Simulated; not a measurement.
# SrRu3: one candidate of a structure search, part 2 of 2

Aim: relax a trial structure of SrRu3 and see where it ends.

DFT PBE, scalar-relativistic, plane waves, PAW. The steps go on from the part before.

### Step 5. Full relaxation

The end of the coarse run is made exact in the group found at a tolerance of 0.06 Å and reduced to its primitive cell.

input.yaml

```yaml
crystal:
  lattice:
    - [0.0, 3.2501798601, 3.2501798601]
    - [3.2501798601, 0.0, 3.2501798601]
    - [3.2501798601, 3.2501798601, 0.0]
  atoms:
    - { symbol: Sr, position: [0.5, 0.5, 0.5] }
    - { symbol: Ru, position: [0.25, 0.25, 0.25], spin: 0.33 }
    - { symbol: Ru, position: [0.75, 0.75, 0.75], spin: 0.33 }
    - { symbol: Ru, position: [0.0, 0.0, 0.0], spin: 0.72 }
basis:
  ecutwfc: 420
kpoints:
  mp_grid: { grid: [12, 12, 12] }
hamiltonian:
  xc: pbe
scf:
  occupations: { method: gaussian, width: 0.1 }
output:
  forces: true
  stress: true
  eigenvalues: true
  populations: true
  write_density: true
  write_potential: true
  elf: true
  volumetric_format: npy
magnetization:
  spin_polarized: true
relax:
  adjacent_minimum: "off"
  f_tol: 0.01
  max_steps: 80
  cell: { stress_tol: 0.05 }
```

The run is started by

```bash
dft run input.yaml --threads 1 --pin off --max-ram 2048MiB --backend cpu --events-out ev --progress --plain --runs-dir out
```

Output:

```text
Warning: RAYON_NUM_THREADS=1 ignored (pool sized by the plan → 1); use --threads N
Engine: dft, x86_64-unknown-linux-gnu
Pseudopotentials: kind: paw
Pseudopotential: Sr, paw, valence charge 10, recommended cutoff 420 eV (normal), Sr.paw
Pseudopotential: Ru, paw, valence charge 16, recommended cutoff 420 eV (normal), Ru.paw
Functional definition: PBE
  parameter kappa = 0.804
  parameter beta = 0.06672455060314922
  exchange = pbe_x(kappa = kappa, mu = beta*pi^2/3)
  correlation = pbe_c(beta = beta)
Crystal: 4 atoms, lattice volume = 68.668 Å³
Basis set: ecut = 420 eV, 1363 PW (Γ), exchange–correlation on 64×64×64 points (8 copies of the dense FFT grid, shifted against one another)
Bands: 36, of which v1, the nominal top of the filled ones, is band 29 counted from 1 (28 counted from 0)
Symmetry: 48 space group operations
Space group: Fm-3m (ITA 225), of the structure as read, at distance tolerance 4.1e-5 Å
Magnetic group: BNS 225.116 (UNI 1618), of the structure as read, at distance tolerance 4.1e-5 Å
k-points: 72 of 1728
Non-local potential: Sr, projectors of the file, l = 0: 3, l = 1: 2, l = 2: 2
Non-local potential: Ru, projectors of the file, l = 0: 3, l = 1: 2, l = 2: 2, l = 3: 1
PAW form: soft (Blöchl's): semilocal exchange-correlation on the pseudo side does not see the compensation charge
PAW one-centre angular grid: Sr, 110 points (default); XC on 64 Gauss nodes
PAW one-centre angular grid: Ru, 590 points (default); XC on 64 Gauss nodes
Initial density: superposition of atomic densities (chi_scale 0.1, normalization cell, long waves kept (reshape's long-wave potential 0.00 eV rms))
Starting moments: Σ|m| = 1.38 μB on 3 of 4 sites
Initial wavefunctions: pseudopotential atomic-orbital guess
Functional: x = pbe(κ = 0.804, μ = 0.2195149727645171), c = pbe(β = 0.06672455060314922)
SCF iter   1: F=—  HF=-21182.598923 eV  |F-HF|=—  |Δ(HF+E_count)|=         —  Δρ=7.75e-2 (↑7.63e-2 ↓7.75e-2)  dr2=2.37e1  dr2_m=1.53e-2  M=1.296 μB ∫|m|=1.296 μB  β_m=0.30  ethr=3.10e-3  ⟨swp⟩=6.3  Hψ=22935  notcnv=0
Mixer restart at iter 1: flushing history
preconditioner: auto → Kerker (q_TF=auto, 2.653 Å⁻¹)  [metal: Δε(μ)=0.004 eV  Ē_g=7.462 eV  σ=0.100 eV  W_gap=0.02  n_scr=14 (ndim 8)  ℏωp=25.3 eV  f_vac=0.000  D(μ)=7.47/eV (n_scr^D=112)]
spin=Collinear: Kerker preconditioning applied to the charge; magnetization (m = ρ↑ − ρ↓) channel mixes plain (no charge-response kernel on spin).
SCF iter   2: F=—  HF=-21178.460725 eV  |F-HF|=—  |Δ(HF+E_count)|=    4.14e0  Δρ=4.60e-2 (↑4.21e-2 ↓4.60e-2)  dr2=8.22e0  dr2_m=1.27e-2  M=1.343 μB ∫|m|=1.343 μB  β_m=0.49  ethr=3.10e-3  ⟨swp⟩=3.0  Hψ=10729  notcnv=0  defer=109
SCF iter   3: F=—  HF=-21176.429094 eV  |F-HF|=—  |Δ(HF+E_count)|=    2.03e0  Δρ=1.17e-2 (↑1.17e-2 ↓9.18e-3)  dr2=1.83e-1  dr2_m=9.14e-3  M=1.454 μB ∫|m|=1.464 μB  β_m=0.75  ethr=3.10e-3  ⟨swp⟩=3.6  Hψ=11795  notcnv=0  defer=109
SCF iter   4: F=—  HF=-21176.610634 eV  |F-HF|=—  |Δ(HF+E_count)|=         —  Δρ=1.05e-2 (↑1.05e-2 ↓9.47e-3)  dr2=4.15e-3  dr2_m=6.13e-2  M=2.073 μB ∫|m|=2.106 μB  β_m=0.75  ethr=3.15e-4  ⟨swp⟩=2.8  Hψ=11359  notcnv=0  defer=83
Mixer restart at iter 4: flushing history
SCF iter   5: F=—  HF=-21176.607050 eV  |F-HF|=—  |Δ(HF+E_count)|=   3.58e-3  Δρ=4.71e-3 (↑4.71e-3 ↓4.07e-3)  dr2=1.51e-3  dr2_m=1.17e-2  M=2.152 μB ∫|m|=2.208 μB  β_m=0.87  ethr=7.15e-6  ⟨swp⟩=2.0  Hψ=9368  notcnv=0  defer=83
SCF iter   6: F=—  HF=-21176.606341 eV  |F-HF|=—  |Δ(HF+E_count)|=   7.09e-4  Δρ=4.11e-4 (↑4.11e-4 ↓2.71e-4)  dr2=1.64e-4  dr2_m=3.15e-5  M=2.200 μB ∫|m|=2.287 μB  β_m=0.92  ethr=2.60e-6  ⟨swp⟩=2.4  Hψ=9568  notcnv=0  defer=83
SCF iter   7: F=—  HF=-21176.606513 eV  |F-HF|=—  |Δ(HF+E_count)|=   1.72e-4  Δρ=1.37e-4 (↑1.37e-4 ↓9.86e-5)  dr2=9.95e-6  dr2_m=6.65e-6  M=2.200 μB ∫|m|=2.290 μB  β_m=0.96  ethr=2.82e-7  ⟨swp⟩=2.0  Hψ=9359  notcnv=0  defer=83
SCF iter   8: F=—  HF=-21176.606526 eV  |F-HF|=—  |Δ(HF+E_count)|=   1.31e-5  Δρ=3.44e-5 (↑2.83e-5 ↓3.44e-5)  dr2=2.13e-6  dr2_m=2.58e-7  M=2.200 μB ∫|m|=2.293 μB  β_m=0.98  ethr=1.72e-8  ⟨swp⟩=3.0  Hψ=10848  notcnv=0  defer=83
SCF iter   9: F=—  HF=-21176.606526 eV  |F-HF|=—  |Δ(HF+E_count)|=   2.29e-7  Δρ=1.23e-5 (↑6.04e-6 ↓1.23e-5)  dr2=1.42e-7  dr2_m=3.22e-8  M=2.200 μB ∫|m|=2.293 μB  β_m=0.99  ethr=3.67e-9  ⟨swp⟩=2.3  Hψ=8111  notcnv=0  defer=83
SCF iter  10: F=—  HF=-21176.606526 eV  |F-HF|=—  |Δ(HF+E_count)|=   1.39e-7  Δρ=5.47e-6 (↑3.17e-6 ↓5.47e-6)  dr2=4.72e-8  dr2_m=6.82e-9  M=2.200 μB ∫|m|=2.293 μB  β_m=0.99  ethr=2.44e-10  ⟨swp⟩=2.0  Hψ=8162  notcnv=0  defer=83
SCF iter  11: F=—  HF=-21176.606526 eV  |F-HF|=—  |Δ(HF+E_count)|=   5.81e-9  Δρ=7.74e-7 (↑7.74e-7 ↓5.65e-7)  dr2=1.26e-9  dr2_m=5.16e-11  M=2.201 μB ∫|m|=2.293 μB  β_m=0.98  ethr=8.13e-11  ⟨swp⟩=2.1  Hψ=7053  notcnv=0  defer=83
SCF iter  12: F=-21176.606526 eV  HF=-21176.606526 eV  |F-HF|=0.00e0  |Δ(HF+E_count)|=  4.07e-10  Δρ=1.36e-7 (↑1.36e-7 ↓7.64e-8)  dr2=1.94e-11  dr2_m=2.69e-12  M=2.201 μB ∫|m|=2.293 μB  ethr=2.16e-12  ⟨swp⟩=9.4  Hψ=31927  notcnv=0
SCF 1 converged in 12 iterations: F = -21176.606526 eV  dr2 = 1.94e-11
relax step   1: F+E_penalty+E_count = -21176.60652643 eV  Δ(F+E_penalty+E_count) = +0.000e0 eV  max|allowed force component| = 2.313e-17 eV/Å  Δτ_max = 0.0000 Å  P = +1.182 GPa  Ω = 68.668 Å³  (12 SCF iters, accepted)
[... 19 lines left out ...]
relax step   2: F+E_penalty+E_count = -21176.60312889 eV  Δ(F+E_penalty+E_count) = +3.398e-3 eV  max|allowed force component| = 1.365e-16 eV/Å  Δτ_max = 0.0000 Å  P = -1.755 GPa  Ω = 70.200 Å³  energy of the carried Pulay correction = -3.639e-4 eV  (11 SCF iters, dr2 threshold 4.00e-7 eV, rejected (line search))
[... 18 lines left out ...]
relax step   3: F+E_penalty+E_count = -21176.60855234 eV  Δ(F+E_penalty+E_count) = -2.026e-3 eV  max|allowed force component| = 1.342e-16 eV/Å  Δτ_max = 0.0000 Å  P = -0.029 GPa  Ω = 69.276 Å³  energy of the carried Pulay correction = -1.455e-4 eV  (13 SCF iters, accepted)
[... 12 lines left out ...]
relax step   4: F+E_penalty+E_count = -21176.60868733 eV  Δ(F+E_penalty+E_count) = -1.350e-4 eV  max|allowed force component| = 1.665e-16 eV/Å  Δτ_max = 0.0000 Å  P = -0.031 GPa  Ω = 69.276 Å³  stress off target by 3.12e-2 GPa  SCF on the basis re-selected at this cell (its energy is not comparable with the rows above)  (6 SCF iters)
basis re-selected at this cell: Δ(F+E_penalty+E_count) = -1.350e-4 eV, ΔP = -0.002 GPa vs the last step (what re-selecting the basis moved, of the pressure what is left beyond the Pulay correction that the steps carried, after the strain that the cell walked since its last selection, with what the two solves' SCF thresholds leave and, on support functions, any second-order correction that the steps lacked; it is no measure of the basis error at this ecutwfc). This SCF's stress stands 3.12e-2 GPa from its target on what of the cell is left free (relax.cell.stress_tol is 5.00e-2 GPa) and its largest allowed force component is 1.67e-16 eV/Å (relax.f_tol is 1.00e-2 eV/Å): within both
SCF converged after 6 iterations
Magnetization: 2.2118 μB (30.1059 up, 27.8941 down)
Absolute magnetization: 2.3093 μB (∫|ρ↑−ρ↓|, with the PAW one-centre terms)
Spin contamination: 0.0247 ħ² per cell (⟨S²⟩ above its minimum at these occupations)
Per-site moments (μB) at R_I (Å): [(-0.011110694734286376, 1.1645007074841083), (0.615663077987206, 1.1645007074841085), (0.6156630779872058, 1.1645007074841083), (0.9587990382328476, 1.1645007074841083)]
Free energy (F): -21176.608687 eV
Harris-Foulkes:  -21176.608687 eV  (|F-HF|=2.55e-11)
Internal energy: -21176.586026 eV  (E = F + TS)
E sigma→0 (E₀):  -21176.597357 eV
Entropy (-TS):   -0.022661 eV (-5.665 meV/atom)
Fermi energy:    17.505965 eV
--- Per-component energies (eV) ---
  E_band       = -402.227742
  E_kinetic    = 1793.793876
  E_local      = -5185.573120  (includes V_loc(G=0)·N_el)
  E_nonlocal   = 1239.798679
  E_hartree    = 1668.969849
  E_xc         = -743.466041
  E_vxc        = -877.579752  (∫ρ·V_xc dr)
  E_paw        = -13080.236664  (= ΣΔE_a)
  E_vpaw       = -710.606790  (= ΣTr[D̂ρ^β])
  E_aug_tail   = -0.000514  (compensation charges beyond the density's cutoff)
  E_ewald      = -6869.872092
  E_smearing   = -0.022661  (= −TS)
  E_closure    = 0.000000  (closes the sum)
  Σ components = -21176.608687   (vs F -21176.608687, Δ=0.00e0)
--- Forces (eV/Å), atoms counted from 1 ---
  atom   1  Sr     0.00000000    -0.00000000     0.00000000
  atom   2  Ru    -0.00000000    -0.00000000    -0.00000000
  atom   3  Ru     0.00000000     0.00000000     0.00000000
  atom   4  Ru     0.00000000    -0.00000000    -0.00000000
  max |Σ_I F_I| component: 3.70e-17 eV/Å
--- Stress (GPa, compression-positive) ---
       -0.031190       0.000000       0.000000
        0.000000      -0.031190       0.000000
        0.000000       0.000000      -0.031190
  P = ⅓ Tr σ = -0.0312 GPa (-0.312 kbar)
--- Band table (eV; the first three rows and the last of 144) ---
  k-point 0 ↑: bands = ["-55.5210", "-54.9246", "-54.9143", "-25.5299", "-25.5299", "-25.5299", "-24.9961", "-24.9961", "-24.9961", "-24.9083", "-24.9083", "-24.9083", "-16.1087", "1.5085", "1.5085", "1.5085", "11.6535", "13.0163", "13.0163", "14.7175", "14.7175", "14.7175", "15.3745", "15.3745", "15.3745", "16.7301", "16.7301", "16.7301", "17.1215", "17.1215", "17.6328", "17.6328", "21.8559", "21.8559", "21.8559", "24.8038"]
[... 3 lines left out ...]
--- Relaxed structure (3 steps of the walk, 2 accepted, 1 SCFs on fresh bases) ---
  F+E_penalty+E_count = -21176.60868733 eV   max|allowed force component| = 1.665e-16 eV/Å   (the final SCF, on the basis selected at the relaxed cell)
  cell:  # Å, volume = 69.2764 Å³
    - [-1.7833802115134566e-34, 3.259756591211926, 3.259756591211926]
    - [3.259756591211926, -2.6750703172701853e-34, 3.259756591211926]
    - [3.259756591211926, 3.259756591211926, -3.8215290246716934e-35]
  atoms:
    - { symbol: Sr, position: [0.5, 0.5, 0.5] }
    - { symbol: Ru, position: [0.25, 0.25, 0.25] }
    - { symbol: Ru, position: [0.7500000000000001, 0.7500000000000001, 0.7500000000000001] }
    - { symbol: Ru, position: [2.9650957590989683e-36, -3.631775147097232e-36, -2.38642287259053e-36] }
--- Löwdin populations: 4 sites ---
  site symbol       q [e]    m [muB]
     0     Sr      8.5420    -0.0093
     1     Ru     16.3798     0.6340
     2     Ru     16.3798     0.6340
     3     Ru     16.0244     1.0034
  spilling = 0.011620 (of n_electrons = 58.000000)
```

Run time: 53 s. Hardware: 1 thread of Intel Xeon 6975P-C (Granite Rapids), shared host; peak memory 0.61 GiB.

The steps of the relaxation:

| step | E - E(step 1) (eV/cell) | largest force component (eV/Å) | pressure (GPa) | volume (Å³) |
| --- | --- | --- | --- | --- |
| 1 | 0.0000 | 0.0000 | 1.18 | 68.67 |
| 2 | 0.0034 | 0.0000 | -1.75 | 70.20 |
| 3 | -0.0020 | 0.0000 | -0.03 | 69.28 |
| 4 | -0.0022 | 0.0000 | -0.03 | 69.28 |

Step 1 is the start. Step 4 repeats the geometry before it on a plane-wave basis chosen anew for that cell, so its energy need not be comparable with the rows above. Step 2 was tried and not accepted.

Lengths and angles in the start's conventional setting:

|  | before | after | change |
| --- | --- | --- | --- |
| a (Å) | 6.500 | 6.520 | +0.3 % |
| b (Å) | 6.500 | 6.520 | +0.3 % |
| c (Å) | 6.500 | 6.520 | +0.3 % |
| volume (Å³/atom) | 17.17 | 17.32 | +0.9 % |
| shortest distance (Å) | 2.815 | 2.823 | +0.3 % |
| space group (0.01 Å) | Fm-3m | Fm-3m | same |

The run keeps the 48 symmetry operations of the start, so it could not have lowered the symmetry.

By site:

| atom | moment in the atom's sphere (μB) | Löwdin electrons |
| --- | --- | --- |
| Sr1 | -0.01 | 8.54 |
| Ru2 | 0.62 | 16.38 |
| Ru3 | 0.62 | 16.38 |
| Ru4 | 0.96 | 16.02 |

The Löwdin counts miss 0.67 of the 58 electrons, which the atomic orbitals do not span, so they are no charges.

Axes a, b and c in the maps are those of this run's conventional cell (a, b, c = 6.520, 6.520, 6.520 Å).

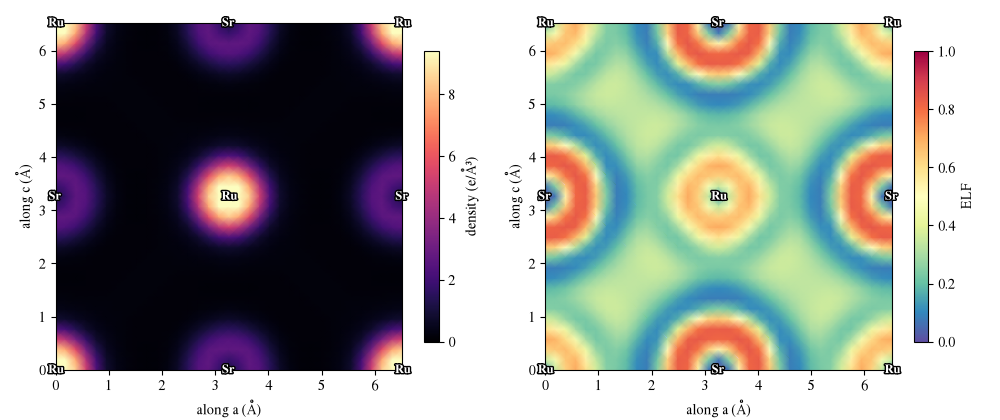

Density (left) and ELF (right) in a lattice plane of the grid's cell (edges 6.52 and 6.52 Å, at 0.000 of the third edge), which holds Sr and Ru. Only atoms in the plane are labelled. Both are smooth fields of the valence electrons: close to the nuclei they are not physical.

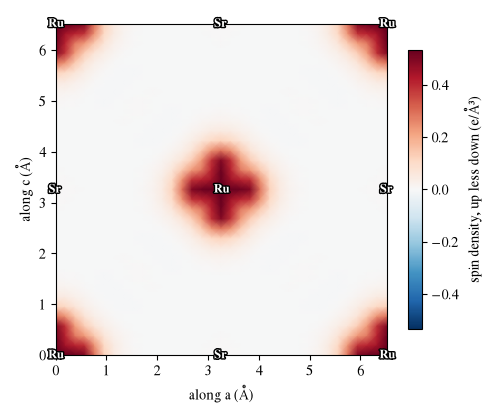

Spin density in a lattice plane of the grid's cell (edges 6.52 and 6.52 Å, at 0.000 of the third edge), which holds Sr and Ru.

### Step 6. Results

The summary covers parts 1 to 2. Changes of volume or cell count from the first structure of part 1.

| quantity | value |
| --- | --- |
| symmetry at the end (tolerance 0.05 Å) | space group Fm-3m (No. 225) |
| conventional cell | a = 6.520 Å, b = 6.520 Å, c = 6.520 Å, α = 90.00°, β = 90.00°, γ = 90.00° |
| volume | 17.32 Å³/atom |
| energy over the elements | +0.92 eV/atom |
| gap on the mesh | none (metal) |
| total moment | 2.21 μB/cell |

In words: The space group Fm-3m (No. 225) is kept, and the volume per atom grows by 1.6 % from the first guess. With a positive formation energy it can't be a ground state. No finished test with a distortion of lower symmetry is shown, so the end may be a saddle point. Other magnetic orders were not searched.
